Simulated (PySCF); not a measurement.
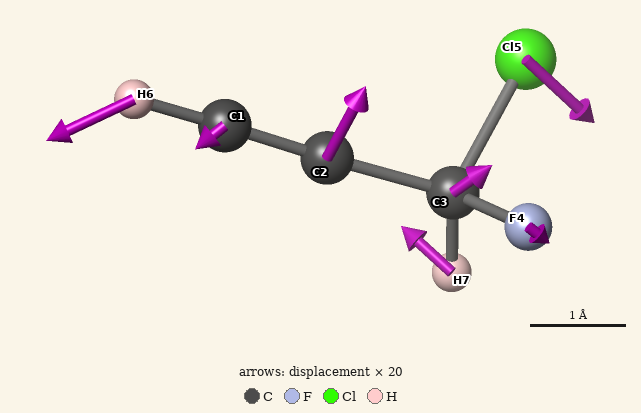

This is a relaxation of C3H2ClF. The starting structure is drawn; purple arrows show the displacements, 20 times their true length. The two geometries are superimposed by the best rigid fit.

The picture is a ball-and-stick view, seen at a tilt.

The start comes from GFN2-xTB.

These are results of PySCF 2.14.0, density-fitted response routines, PBE0-D3(BJ)/def2-SVP geometry optimisation, gas phase, not measurements. 

### What happened in the run?

Cl5 moves most after the best rigid fit: 0.055 Å. Largest moves by element: Cl 0.055 Å, H 0.051 Å, C 0.050 Å, F 0.015 Å. Near-neighbour distances that change, for instance: C1–H6 1.050 → 1.075 Å, C3–Cl5 1.803 → 1.788 Å, C1–C2 1.197 → 1.209 Å, C2–C3 1.444 → 1.456 Å. The energy falls by 0.035 eV in 7 geometry steps. The largest force component goes from 0.94 to 0.0084 eV/Å. The run took about 16 core-seconds on a shared host.
